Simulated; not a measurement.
# Current across vacuum gaps: Rh(100) / 4.75 Å vacuum / Rh(100) and others, part 2 of 2

Aim: how fast does the conductance fall with the vacuum gap, starting from Rh(100) / 4.75 Å vacuum / Rh(100)?

unnamed code; plane-wave DFT, LDA, PAW files; density and current solved under bias between two reservoirs (Landauer), atoms on ideal sites; PAW set soft_1.

So far, I/V at the lowest positive bias, per cell (G₀): step 2 (gap of 4.75 Å) 0.164; step 3 (another cell, gap 6.5 A, plane to plane) 0.00585.

## 4. Gap of 3.25 Å, plane to plane

The gap changes to 3.25 Å.

The cell differs from the one that the last finished run ended in (c 66.137 → 62.887 Å).

File input.yaml:

```yaml
crystal:
  lattice:
    - [2.6891977995, 0.0, 0.0]
    - [0.0, 2.6891977995, 0.0]
    - [0.0, 0.0, 62.8872]
  atoms:
    - { symbol: Rh, position: [0.0, 0.0, 0.1113104097] }
    - { symbol: Rh, position: [0.5, 0.5, 0.1415478826] }
    - { symbol: Rh, position: [0.0, 0.0, 0.1717853554] }
    - { symbol: Rh, position: [0.5, 0.5, 0.2020228282] }
    - { symbol: Rh, position: [0.0, 0.0, 0.232260301] }
    - { symbol: Rh, position: [0.5, 0.5, 0.2624977738] }
    - { symbol: Rh, position: [0.0, 0.0, 0.2927352466] }
    - { symbol: Rh, position: [0.5, 0.5, 0.3229727194] }
    - { symbol: Rh, position: [0.0, 0.0, 0.3532101922] }
    - { symbol: Rh, position: [0.5, 0.5, 0.383447665] }
    - { symbol: Rh, position: [0.0, 0.0, 0.4136851378] }
    - { symbol: Rh, position: [0.5, 0.5, 0.4439226106] }
    - { symbol: Rh, position: [0.0, 0.0, 0.4741600835] }
    - { symbol: Rh, position: [0.0, 0.0, 0.5258399165] }
    - { symbol: Rh, position: [0.5, 0.5, 0.5560773894] }
    - { symbol: Rh, position: [0.0, 0.0, 0.5863148622] }
    - { symbol: Rh, position: [0.5, 0.5, 0.616552335] }
    - { symbol: Rh, position: [0.0, 0.0, 0.6467898078] }
    - { symbol: Rh, position: [0.5, 0.5, 0.6770272806] }
    - { symbol: Rh, position: [0.0, 0.0, 0.7072647534] }
    - { symbol: Rh, position: [0.5, 0.5, 0.7375022262] }
    - { symbol: Rh, position: [0.0, 0.0, 0.767739699] }
    - { symbol: Rh, position: [0.5, 0.5, 0.7979771718] }
    - { symbol: Rh, position: [0.0, 0.0, 0.8282146446] }
    - { symbol: Rh, position: [0.5, 0.5, 0.8584521174] }
    - { symbol: Rh, position: [0.0, 0.0, 0.8886895903] }
kpoints:
  mp_grid: { grid: [7, 7, 1] }
hamiltonian:
  xc: lda
  pseudopotentials: { kind: paw, paw: { folder: soft_1 }, xc_functional: pbe }
scf:
  occupations: { method: fermi_dirac, width: 0.1 }
  max_iter: 80
output:
  current_voltage:
    leads: [[5, 7], [18, 20]]
    bias: [0.6]
    kmesh: [16, 16]
    de: 0.036
    electrode_ends: [12, 13]
  write_potential: true
  write_density: true
  volumetric_format: npy
```

The run is started by

```bash
$ dft run input.yaml --threads 4 --pin off --max-ram 15360MiB --backend cpu --events-out ev --progress --plain --runs-dir out
```

Numbers of over 12 decimals in the logs are rounded to 6 here.

Log:

```text
[...]
Crystal: 26 atoms, lattice volume = 454.787 Å³
Basis set: ecut = 420 eV, 9007 PW (Γ)
Bands: 266, of which v1, the nominal top of the filled ones, is band 221 counted from 1 (220 counted from 0)
Symmetry: 16 space group operations
[...]
k-points: 10 of 49
[...]
k-point 2: bands = [... 217 lower, 15.6960, 15.6997, 15.7213, 15.7387, 15.7555, 15.7967, 15.8519, 15.8911, ... 41 higher]
  k-point 9: bands = [... 217 lower, 16.8432, 16.8460, 16.8460, 16.8484, 16.8486, 16.8523, 16.8524, 16.8717, ... 41 higher]
--- Current–voltage curve ---
[...]
electrodes : end at 29.82 and 33.07 Å
  density    : 276 bands, filled at a thermal energy of 1.000e-1 eV; current at 300 K
[...]
At 0 V the conductance is 6.9865e-5 S, 9.6609e14 S/m².
[key lines of the parts left out:]
SCF converged after 11 iterations
Free energy (F): -163241.616486 eV
Fermi energy:    16.182736 eV
```

The job ended after 8.7 min (4 threads of Arm Neoverse V1, shared host; peak memory 3.7 GiB; 29 min of CPU time).

This step gave:

- free energy: -163241.6165 eV
- energy at zero smearing: -163241.0675 eV
- Fermi energy: 16.18 eV
- conductance at 0 V: 9.66e14 S/m²
- conductance at 0 V per cell: 0.9017 G₀
- current at 0.6 V: 3.17e-5 A
- voltage drop at 0.6 V: 0.4077 V
- I/V at the lowest positive bias, per cell: 0.6825 G₀

Cell area 7.232 Å². Table of current through one cell, I by bias:

```csv
bias (V),"current through one cell, I (μA)"
0.000,0
0.600,31.7
```

I/V at 0.6 V is 0.6825 G0 per cell, against 0.005850 at 6.5 Å. The conductance at 0 V is 1.3 times that: the 0 V transmission averaged over ±0.3 eV is 0.85; the step from there to 0.68 is the change of the transmission under bias.

By hand for the two widest gaps: β = ln(0.164/0.00585) / (6.5 − 4.75) Å = 1.91 Å⁻¹, and ħ²β²/8m = 0.9525 eV Å² × β² = 3.46 eV.

## 5. All levels side by side

Times are for 4 threads of Arm Neoverse V1, shared host. Results by setting:

```csv
no.,"gap (A, plane to plane)","I/V at the lowest positive bias, per cell (G₀)",current at 0.6 V (A),time,memory (GiB)
1,3.25,0.6825,3.17e-5,8.7 min,3.7
2,4.75,0.1645,7.65e-6,9.5 min,4.1
3,6.5,0.005850,2.72e-7,9.1 min,3.7
```

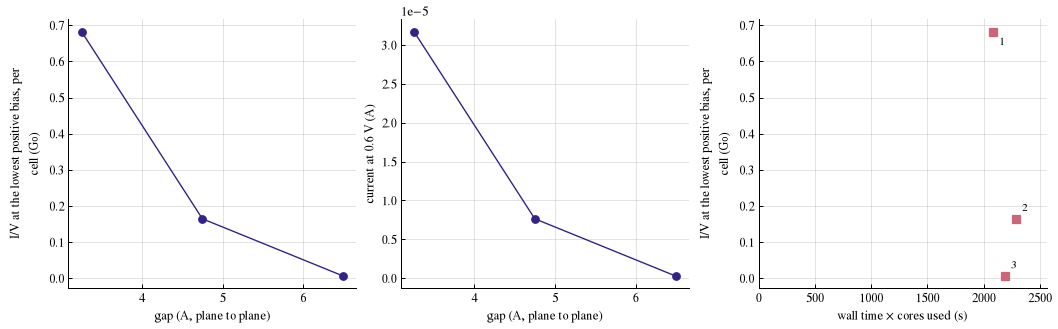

The series as plots; the last panel sets the first result against cost, with the runs numbered as in the table.

The runs together. Transmission per spin at 0 V, zone mean against energy, zero at the Fermi level:

```csv
energy (eV),3.25,4.75,6.5
-0.288,0.656,0.207,0.00669
-0.252,0.702,0.250,0.00715
-0.216,0.768,0.224,0.00573
-0.180,0.804,0.215,0.00577
-0.144,0.789,0.212,0.00765
-0.108,0.838,0.219,0.0116
-0.072,0.843,0.212,0.00974
-0.036,0.852,0.207,0.00554
0.000,0.920,0.173,0.00541
0.036,0.921,0.173,0.00609
0.072,0.916,0.182,0.00733
0.108,0.901,0.187,0.00622
0.144,0.882,0.214,0.00626
0.180,0.858,0.189,0.00581
0.216,0.927,0.189,0.00549
0.252,0.941,0.180,0.00520
0.288,0.950,0.164,0.00496
```

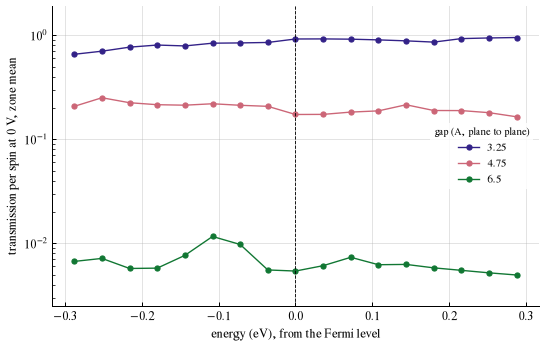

Transmission per spin at 0 V, zone mean, plotted against energy.

## 6. Summary of results

```json
{
 "I/V at 0.6 V, gap 3.25 Å": "0.6825 G0 per cell",
 "I/V at 0.6 V, gap 4.75 Å": "0.1645 G0 per cell",
 "I/V at 0.6 V, gap 6.5 Å": "0.005850 G0 per cell",
 "decay constant β over all gaps": "1.48 Å⁻¹",
 "decay constant β between the two widest gaps": "1.91 Å⁻¹",
 "apparent barrier ħ²β²/8m from the widest gaps": "3.46 eV"
}
```

Between the two widest gaps the current (at 0.6 V) falls by a factor of 6.7 per ångström (β = 1.9 Å⁻¹), an apparent barrier of 3.5 eV. The gaps are counted from plane to plane of nuclei. Over all gaps β is 1.5 Å⁻¹, lower, since the current saturates towards contact (0.68 G0 per cell at 3.25 Å). An apparent barrier under the work function is expected while the two surface potentials overlap. The conductance at 0 V is 1.3 times I/V at 3.25 Å. At 3.25 Å the 0 V transmission averaged over ±0.3 eV is 0.85; the step from there to 0.68 is the change of the transmission under bias. The decay is taken from the current. At 0.6 V the share of the bias that falls between the cuts in the two leads rises from 68 % at 3.25 Å to 99.6 % at 6.5 Å. On every other k-point the current at 4.75 Å differs by up to 2.9 % (at 0.6 V), a sign, though no proof, that the mesh serves.

[Logs are printed without paths, hosts, clocks, repeated set-up lines and the standing remarks that a program may print on its own settings, such as how far it seeks lower states.]

[Hosts, paths, dates, database ids (printed as entryN), source tags and the programs' standing remarks are cut or masked in the printed files.]
